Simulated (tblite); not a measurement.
**Geometry relaxation of C₃H₁₂NOSi₂**

System: C₃H₁₂NOSi₂, multiplicity 2, SMILES [CH2]N[SiH2][SiH2]COC.
Method: GFN2-xTB geometry optimisation, gas phase (tblite 0.8.0).

It belongs to a series of runs on one base structure; here: H removed from sp3 C.

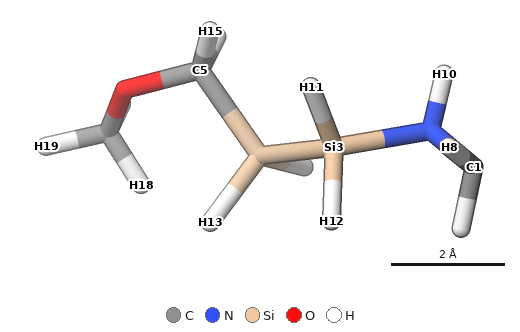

**Figure 1.** The input geometry (stick view, seen at a tilt; atoms are numbered from 1 in the order of the input).

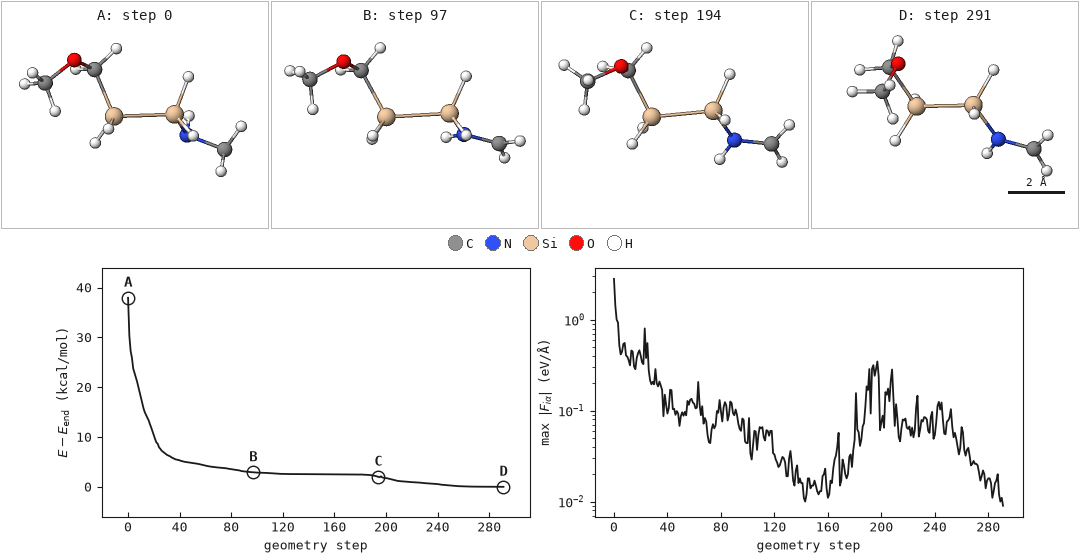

**Figure 2.** Frames of the relaxation (ball-and-stick view, seen at a tilt) above the curves, on which the letters mark them (steps are counted from 0).

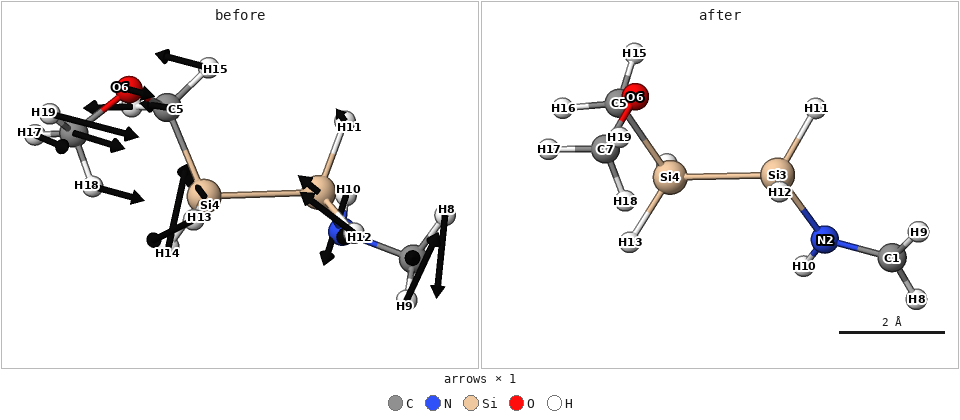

**Figure 3.** Before (left) and after (right) the relaxation, at one scale (ball-and-stick view, seen at a tilt). The black arrows give the displacements, at true length. H13 moves most after the best rigid fit: 2.73 Å. By element the largest moves are H 2.73 Å, Si 1.39 Å, C 1.14 Å, N 0.86 Å, O 0.53 Å. Among the contacts that change: C1–N2 1.480 → 1.363 Å, Si3–Si4 2.237 → 2.303 Å, C1–H8 1.134 → 1.070 Å, Si4–C5 1.854 → 1.912 Å. Among the angles that change: C1–N2–Si3 104.7° → 125.9°, N2–C1–H9 104.4° → 118.1°, N2–C1–H8 107.0° → 120.5°. Over 291 geometry steps the energy falls by 37.9 kcal/mol. The largest force component goes from 2.8 to 0.009 eV/Å. (Atoms are counted from 1 in the order of the input.)

The input and output of the run follow.

Input file:
```
{"job": {"kind": "relax", "xc": "GFN2-xTB", "basis": "xTB"}, "charge": 0, "multiplicity": 2}
C      3.932300    -0.725000     1.059300
N      2.775000    -1.125300     0.228700
Si     1.571000     0.170000     0.477300
Si    -0.535300    -0.560300     0.296500
C     -1.267900     0.081800    -1.280400
O     -2.473100     0.718900    -1.033500
C     -3.434000    -0.080400    -0.457100
H      4.158100     0.358300     0.812800
H      3.548800    -0.766200     2.108100
H      3.111200    -1.156200    -0.745900
H      1.869900     1.219400    -0.485900
H      1.762000     0.666300     1.862500
H     -1.309400    -0.014300     1.437100
H     -0.613200    -2.033900     0.367500
H     -0.549900     0.744800    -1.838600
H     -1.458300    -0.781000    -1.969700
H     -3.707100    -0.954000    -1.075700
H     -3.062900    -0.475300     0.496000
H     -4.327000     0.583100    -0.266500
```

The first line tells a small driver script what to run in tblite; the rest is the geometry in Å.

Run as:
```bash
OMP_NUM_THREADS=1 python <driver script> task.json out
```

The program's output:
```
step      E/eV     max force
  0    -621.69640    3.221
  1    -622.02702    1.753
  2    -622.16041    1.004
  3    -622.21905    0.963
  4    -622.31245    0.587
  5    -622.34947    0.430
  6    -622.38346    0.556
  7    -622.42641    0.704
  8    -622.47339    0.629
  9    -622.52104    0.469
 10    -622.56840    0.459
 11    -622.61695    0.399
 12    -622.65961    0.390
 13    -622.69359    0.463
 14    -622.71804    0.484
 15    -622.74123    0.348
 16    -622.76420    0.345
 17    -622.79783    0.424
 18    -622.82750    0.471
 19    -622.86226    0.614
 20    -622.89396    0.555
 21    -622.92739    0.473
 22    -622.95621    0.431
 23    -622.96732    0.853
 24    -622.99794    0.410
 25    -623.01083    0.595
 26    -623.02698    0.304
 27    -623.03589    0.224
 28    -623.04522    0.267
 29    -623.05477    0.288
 30    -623.06253    0.220
 31    -623.06843    0.357
 32    -623.07372    0.226
 33    -623.07929    0.188
 34    -623.08790    0.273
 35    -623.09258    0.214
 36    -623.09894    0.170
 37    -623.10323    0.104
 38    -623.10599    0.153
 39    -623.10862    0.174
 40    -623.11096    0.124
 41    -623.11628    0.124
 42    -623.11902    0.194
 43    -623.12205    0.185
 44    -623.12435    0.107
 45    -623.12596    0.113
 46    -623.12778    0.104
 47    -623.12940    0.105
 48    -623.13077    0.107
 49    -623.13230    0.091
 50    -623.13412    0.088
 51    -623.13611    0.104
 52    -623.13799    0.108
 53    -623.13974    0.109
 54    -623.14158    0.122
 55    -623.14370    0.138
 56    -623.14632    0.134
 57    -623.14832    0.150
 58    -623.15070    0.150
 59    -623.15401    0.138
 60    -623.15740    0.142
 61    -623.16025    0.135
 62    -623.16243    0.128
 63    -623.16343    0.262
 64    -623.16603    0.135
 65    -623.16759    0.100
 66    -623.16946    0.123
 67    -623.17033    0.075
 68    -623.17165    0.099
 69    -623.17290    0.089
 70    -623.17388    0.069
 71    -623.17477    0.069
 72    -623.17561    0.067
 73    -623.17642    0.079
 74    -623.17733    0.088
 75    -623.17855    0.077
 76    -623.18026    0.078
 77    -623.18265    0.102
 78    -623.18478    0.116
 79    -623.18636    0.169
 80    -623.18754    0.126
 81    -623.18906    0.084
 82    -623.19096    0.140
 83    -623.19306    0.173
 84    -623.19523    0.146
 85    -623.19696    0.101
 86    -623.19850    0.127
 87    -623.20168    0.140
 88    -623.20466    0.159
 89    -623.20653    0.102
 90    -623.20768    0.117
 91    -623.20869    0.116
 92    -623.20995    0.096
 93    -623.21133    0.073
 94    -623.21269    0.069
 95    -623.21373    0.083
 96    -623.21484    0.099
 97    -623.21581    0.081
 98    -623.21666    0.056
 99    -623.21739    0.056
100    -623.21801    0.054
101    -623.21828    0.096
102    -623.21881    0.038
103    -623.21911    0.034
104    -623.21946    0.048
105    -623.21980    0.063
106    -623.22027    0.059
107    -623.22079    0.043
108    -623.22139    0.054
109    -623.22210    0.079
110    -623.22291    0.078
111    -623.22371    0.071
112    -623.22439    0.056
113    -623.22500    0.056
114    -623.22561    0.082
115    -623.22644    0.081
116    -623.22753    0.066
117    -623.22843    0.074
118    -623.22894    0.075
119    -623.22927    0.044
120    -623.22954    0.038
121    -623.22989    0.035
122    -623.23013    0.030
123    -623.23029    0.031
124    -623.23041    0.032
125    -623.23052    0.033
126    -623.23064    0.039
127    -623.23076    0.032
128    -623.23086    0.033
129    -623.23094    0.024
130    -623.23102    0.024
131    -623.23112    0.031
132    -623.23124    0.037
133    -623.23135    0.027
134    -623.23142    0.017
135    -623.23146    0.018
136    -623.23151    0.025
137    -623.23157    0.029
138    -623.23166    0.020
139    -623.23173    0.022
140    -623.23179    0.017
141    -623.23183    0.017
142    -623.23187    0.012
143    -623.23191    0.011
144    -623.23195    0.014
145    -623.23201    0.022
146    -623.23207    0.021
147    -623.23212    0.016
148    -623.23215    0.018
149    -623.23219    0.019
150    -623.23224    0.023
151    -623.23228    0.019
152    -623.23231    0.015
153    -623.23234    0.014
154    -623.23236    0.014
155    -623.23240    0.015
156    -623.23244    0.022
157    -623.23250    0.022
158    -623.23256    0.032
159    -623.23261    0.018
160    -623.23265    0.014
161    -623.23268    0.014
162    -623.23273    0.020
163    -623.23280    0.018
164    -623.23291    0.029
165    -623.23306    0.035
166    -623.23326    0.034
167    -623.23340    0.042
168    -623.23351    0.059
169    -623.23363    0.017
170    -623.23371    0.022
171    -623.23377    0.038
172    -623.23384    0.033
173    -623.23391    0.028
174    -623.23402    0.026
175    -623.23416    0.023
176    -623.23433    0.032
177    -623.23452    0.034
178    -623.23473    0.030
179    -623.23500    0.039
180    -623.23534    0.063
181    -623.23414    0.168
182    -623.23590    0.071
183    -623.23619    0.060
184    -623.23674    0.048
185    -623.23708    0.056
186    -623.23786    0.075
187    -623.23868    0.076
188    -623.23984    0.144
189    -623.24105    0.195
190    -623.24394    0.207
191    -623.24512    0.290
192    -623.24881    0.119
193    -623.25157    0.397
194    -623.25457    0.320
195    -623.25861    0.244
196    -623.25020    0.390
197    -623.26007    0.383
198    -623.26307    0.240
199    -623.26516    0.086
200    -623.26612    0.097
201    -623.26774    0.115
202    -623.27059    0.090
203    -623.27280    0.181
204    -623.27575    0.174
205    -623.27860    0.203
206    -623.28245    0.144
207    -623.28481    0.214
208    -623.28793    0.313
209    -623.29020    0.166
210    -623.29190    0.072
211    -623.29288    0.131
212    -623.29341    0.089
213    -623.29454    0.063
214    -623.29556    0.063
215    -623.29636    0.087
216    -623.29744    0.087
217    -623.29836    0.092
218    -623.29938    0.104
219    -623.30029    0.067
220    -623.30102    0.070
221    -623.30171    0.068
222    -623.30238    0.054
223    -623.30291    0.066
224    -623.30367    0.063
225    -623.30474    0.080
226    -623.30589    0.116
227    -623.30588    0.176
228    -623.30759    0.069
229    -623.30830    0.070
230    -623.30996    0.081
231    -623.31074    0.081
232    -623.31185    0.094
233    -623.31265    0.091
234    -623.31347    0.083
235    -623.31434    0.069
236    -623.31530    0.066
237    -623.31618    0.103
238    -623.31630    0.108
239    -623.31726    0.061
240    -623.31788    0.074
241    -623.31991    0.091
242    -623.32170    0.136
243    -623.32349    0.152
244    -623.32452    0.126
245    -623.32591    0.123
246    -623.32661    0.082
247    -623.32721    0.058
248    -623.32796    0.072
249    -623.32918    0.098
250    -623.33024    0.116
251    -623.33139    0.110
252    -623.33242    0.106
253    -623.33351    0.082
254    -623.33430    0.068
255    -623.33543    0.063
256    -623.33610    0.051
257    -623.33656    0.050
258    -623.33686    0.039
259    -623.33725    0.050
260    -623.33770    0.074
261    -623.33814    0.067
262    -623.33860    0.046
263    -623.33900    0.040
264    -623.33920    0.042
265    -623.33957    0.040
266    -623.33984    0.034
267    -623.34009    0.028
268    -623.34023    0.026
269    -623.34033    0.028
270    -623.34042    0.029
271    -623.34051    0.032
272    -623.34060    0.027
273    -623.34068    0.023
274    -623.34078    0.024
275    -623.34089    0.021
276    -623.34102    0.023
277    -623.34111    0.020
278    -623.34118    0.016
279    -623.34125    0.019
280    -623.34135    0.022
281    -623.34145    0.021
282    -623.34154    0.019
283    -623.34159    0.014
284    -623.34164    0.014
285    -623.34168    0.018
286    -623.34172    0.018
287    -623.34175    0.020
288    -623.34179    0.013
289    -623.34181    0.011
290    -623.34183    0.011
291    -623.34185    0.009
```

Trajectory as extended XYZ (Å, eV, eV/Å), 6 of the 292 frames kept, from step=0 to step=291:
```
19
Properties=species:S:1:pos:R:3:forces:R:3 step=0 energy=-621.69640
C     3.9323   -0.7250    1.0593   -2.8210   1.5470  -0.1490
N     2.7750   -1.1253    0.2287    1.4250   0.7860   0.3850
Si    1.5710    0.1700    0.4773    0.8380  -0.3790   0.2640
Si   -0.5353   -0.5603    0.2965    0.2570  -0.9650   1.3470
C    -1.2679    0.0818   -1.2804    0.5250  -0.7700  -1.6160
O    -2.4731    0.7189   -1.0335   -0.3560   1.4620  -0.5710
C    -3.4340   -0.0804   -0.4571   -1.0370   0.0820   0.4880
H     4.1581    0.3583    0.8128    0.8490  -1.4180   0.2060
H     3.5488   -0.7662    2.1081    0.9660  -0.3570  -0.6900
H     3.1112   -1.1562   -0.7459   -0.3660  -0.0980   0.5420
H     1.8699    1.2194   -0.4859    0.1720   0.4440  -0.0280
H     1.7620    0.6663    1.8625   -0.0070   0.0440  -0.3560
H    -1.3094   -0.0143    1.4371    0.2320  -0.0860  -0.1200
H    -0.6132   -2.0339    0.3675   -0.2170   0.1160   0.0000
H    -0.5499    0.7448   -1.8386   -0.9730  -0.1780   0.4980
H    -1.4583   -0.7810   -1.9697    0.1020   0.3170   0.0690
H    -3.7071   -0.9540   -1.0757   -0.0440   0.3090  -0.0760
H    -3.0629   -0.4753    0.4960   -0.3620  -0.0770   0.0840
H    -4.3270    0.5831   -0.2665    0.8170  -0.7760  -0.2750
19
Properties=species:S:1:pos:R:3:forces:R:3 step=58 energy=-623.15070
C     4.0216   -0.6836    1.0492    0.1080   0.0180  -0.0200
N     2.8539   -0.5700    0.3349    0.0910  -0.0380   0.0260
Si    1.5539    0.5512    0.5980   -0.0340  -0.1010  -0.0110
Si   -0.4171   -0.6236    0.3383    0.0170   0.0450   0.0490
C    -1.3589   -0.0328   -1.2301    0.0140   0.0120   0.0130
O    -2.5343    0.7050   -0.9243    0.0080   0.0130  -0.0140
C    -3.6286   -0.0961   -0.5829    0.0360  -0.0190   0.0260
H     4.7904   -1.3631    0.7341   -0.1350   0.0640   0.0150
H     4.0984   -0.1510    1.9747   -0.0030  -0.0370  -0.0800
H     2.8766   -1.0830   -0.5364   -0.0180  -0.0020   0.1040
H     1.6860    1.7314   -0.2789    0.0140   0.0660  -0.0140
H     1.7577    1.0288    1.9662    0.0460   0.0160   0.0320
H    -1.2787   -0.3580    1.4968   -0.0550  -0.0580  -0.0130
H    -0.3131   -2.0903    0.2248    0.0000  -0.0050   0.0250
H    -0.7352    0.6675   -1.7909   -0.0370  -0.0110  -0.0710
H    -1.6062   -0.8668   -1.9008   -0.0380   0.0540  -0.0370
H    -3.8633   -0.8006   -1.3925   -0.0550   0.0230   0.0160
H    -3.4440   -0.6722    0.3326    0.0180  -0.0010  -0.0120
H    -4.4691    0.5782   -0.4202    0.0230  -0.0410  -0.0340
19
Properties=species:S:1:pos:R:3:forces:R:3 step=116 energy=-623.22753
C     4.0944   -0.5215    0.8451    0.0170  -0.0060   0.0070
N     2.7673   -0.7073    0.5835    0.0480  -0.0180   0.0310
Si    1.5141    0.4847    0.7287   -0.0150  -0.0220  -0.0440
Si   -0.4274   -0.6777    0.2996   -0.0090  -0.0120  -0.0220
C    -1.3361    0.0102   -1.2497   -0.0210   0.0150  -0.0050
O    -2.4972    0.7437   -0.8764   -0.0200   0.0110  -0.0110
C    -3.6062   -0.0649   -0.6042    0.0020  -0.0090  -0.0130
H     4.7887   -1.3282    0.7201   -0.0420   0.0360   0.0090
H     4.3981    0.4054    1.2855   -0.0240  -0.0460  -0.0410
H     2.5549   -1.6155    0.2000    0.0310   0.0120   0.0000
H     1.8157    1.6294   -0.1589   -0.0170  -0.0060  -0.0170
H     1.6358    1.0493    2.0831   -0.0080   0.0150   0.0530
H    -1.3738   -0.5591    1.4152    0.0120  -0.0090   0.0220
H    -0.2863   -2.1329    0.0757    0.0310   0.0130   0.0100
H    -0.7085    0.7310   -1.7800   -0.0150   0.0060   0.0130
H    -1.6123   -0.7657   -1.9762    0.0000  -0.0060   0.0320
H    -3.8915   -0.6550   -1.4855   -0.0050   0.0130  -0.0150
H    -3.4166   -0.7592    0.2237    0.0110   0.0260  -0.0020
H    -4.4230    0.6044   -0.3369    0.0240  -0.0120  -0.0040
19
Properties=species:S:1:pos:R:3:forces:R:3 step=175 energy=-623.23416
C     4.0968   -0.4876    0.8868   -0.0140   0.0120  -0.0080
N     2.7652   -0.7201    0.6977    0.0060  -0.0130  -0.0010
Si    1.4885    0.4565    0.7300    0.0110  -0.0060  -0.0190
Si   -0.4083   -0.7582    0.2517    0.0130  -0.0020   0.0000
C    -1.3441    0.0064   -1.2424   -0.0010   0.0060  -0.0100
O    -2.4654    0.7726   -0.8153    0.0030  -0.0070   0.0040
C    -3.6067   -0.0043   -0.5907    0.0020  -0.0040   0.0020
H     4.8064   -1.2750    0.7352   -0.0080   0.0060   0.0180
H     4.4155    0.5245    1.0140    0.0060   0.0030   0.0010
H     2.5450   -1.6945    0.5635    0.0060  -0.0060  -0.0090
H     1.8478    1.5227   -0.2292   -0.0070  -0.0070   0.0090
H     1.5063    1.1302    2.0440   -0.0060   0.0090   0.0080
H    -1.3529   -0.7948    1.3749   -0.0040  -0.0010   0.0110
H    -0.1784   -2.1785   -0.0860    0.0040  -0.0070  -0.0050
H    -0.7049    0.7144   -1.7747    0.0060   0.0100  -0.0080
H    -1.6711   -0.7424   -1.9746   -0.0050  -0.0020  -0.0010
H    -3.9395   -0.4913   -1.5181   -0.0090   0.0080   0.0200
H    -3.4265   -0.7814    0.1621   -0.0150   0.0080  -0.0020
H    -4.3834    0.6717   -0.2363    0.0110  -0.0050  -0.0100
19
Properties=species:S:1:pos:R:3:forces:R:3 step=233 energy=-623.31265
C     3.5898   -0.1326    1.5852    0.0340   0.0500   0.0270
N     2.5401   -0.6550    0.8883   -0.0250  -0.0030  -0.0010
Si    1.2752    0.2563    0.1177   -0.0200   0.0310   0.0060
Si   -0.2140   -1.3235   -0.6493    0.0170   0.0370  -0.0600
C    -1.5571   -0.3323   -1.5840    0.0160  -0.0210  -0.0120
O    -1.9565    0.7897   -0.7972   -0.0090  -0.0340  -0.0080
C    -2.9641    0.4889    0.1283    0.0030   0.0110  -0.0130
H     4.3081   -0.7837    2.0395    0.0020   0.0120   0.0000
H     3.5823    0.9163    1.8016   -0.0080  -0.0840  -0.0340
H     2.6172   -1.6494    0.7393   -0.0110   0.0190  -0.0020
H     1.8433    1.1214   -0.9422    0.0040  -0.0060   0.0000
H     0.7963    1.2047    1.1381   -0.0210  -0.0030   0.0250
H    -0.8823   -2.1473    0.3752   -0.0040  -0.0090   0.0100
H     0.2936   -2.3204   -1.6072   -0.0170  -0.0260  -0.0110
H    -1.1535    0.0942   -2.5059    0.0140  -0.0230   0.0310
H    -2.4325   -0.9296   -1.8648    0.0090   0.0350   0.0130
H    -3.9242    0.3127   -0.3783    0.0430  -0.0200   0.0280
H    -2.7171   -0.3954    0.7272   -0.0030   0.0430   0.0050
H    -3.0543    1.3559    0.7811   -0.0240  -0.0100  -0.0050
19
Properties=species:S:1:pos:R:3:forces:R:3 step=291 energy=-623.34185
C     3.4911   -0.1402    1.5803   -0.0030   0.0030  -0.0010
N     2.4268   -0.6596    0.9054   -0.0010   0.0090   0.0010
Si    1.1412    0.2518    0.1717   -0.0060  -0.0040   0.0010
Si   -0.2282   -1.3534   -0.7524    0.0020  -0.0010   0.0040
C    -1.5962   -0.3660   -1.6512    0.0030  -0.0040   0.0010
O    -1.9532    0.8116   -0.9355    0.0020  -0.0020  -0.0010
C    -2.7254    0.5543    0.2029   -0.0040   0.0050  -0.0010
H     4.2198   -0.7858    2.0237    0.0050  -0.0040  -0.0020
H     3.5361    0.9190    1.7112   -0.0010  -0.0010   0.0010
H     2.4550   -1.6634    0.8229    0.0040  -0.0050   0.0000
H     1.7248    1.2101   -0.7905   -0.0010   0.0040   0.0030
H     0.5546    1.1020    1.2285    0.0010  -0.0010   0.0020
H    -0.8720   -2.2889    0.1923   -0.0010   0.0010  -0.0010
H     0.3405   -2.2548   -1.7684    0.0020  -0.0050  -0.0030
H    -1.2262   -0.0045   -2.6122   -0.0040   0.0010   0.0010
H    -2.4947   -0.9625   -1.8544   -0.0010   0.0020   0.0010
H    -3.6517    0.0262   -0.0594    0.0020   0.0020   0.0020
H    -2.1794   -0.0467    0.9406   -0.0020   0.0020  -0.0060
H    -2.9725    1.5218    0.6370    0.0030  -0.0020  -0.0020
```

Summary:

| quantity | value |
| --- | --- |
| outcome | converged |
| total energy | −623.3418 eV |
| hardware | 1 CPU thread, shared host |
| wall time | 2 s |
| peak memory | 0.19 GiB |

Hardware: one thread of Arm Neoverse V2. The machine was shared with other jobs.
